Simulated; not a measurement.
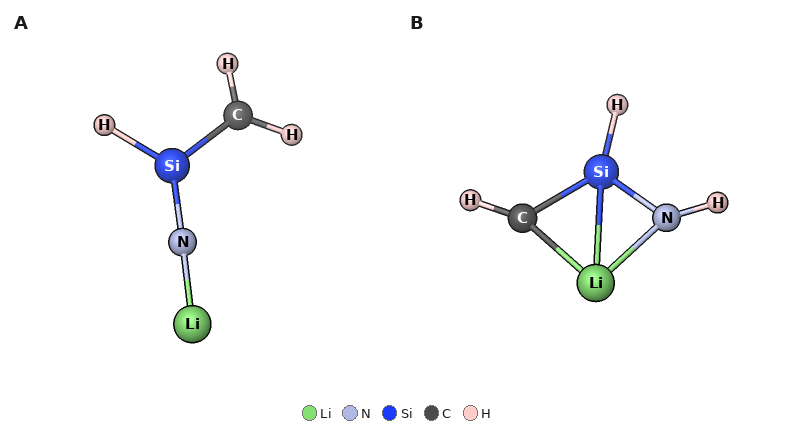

2 stationary structures of one formula. State: neutral, doublet. Geometries: PBE0-D4/def2-TZVP. Electronic energies: B3LYP-D4/def2-TZVPP, without zero-point energy. No frequency run is at hand to confirm each as a minimum. Each is one conformer, not always the lowest.

> Rank them by energy, lowest first.

B is lowest (Cs); A lies 0.203 eV above it (Cs).

Time and hardware: of two timed runs behind this (B3LYP-D4/def2-TZVPP), the shorter took 5.5 s of wall time and the longer 6.5 s, on 2 threads of Arm Neoverse V2. Shared hosts; development build.
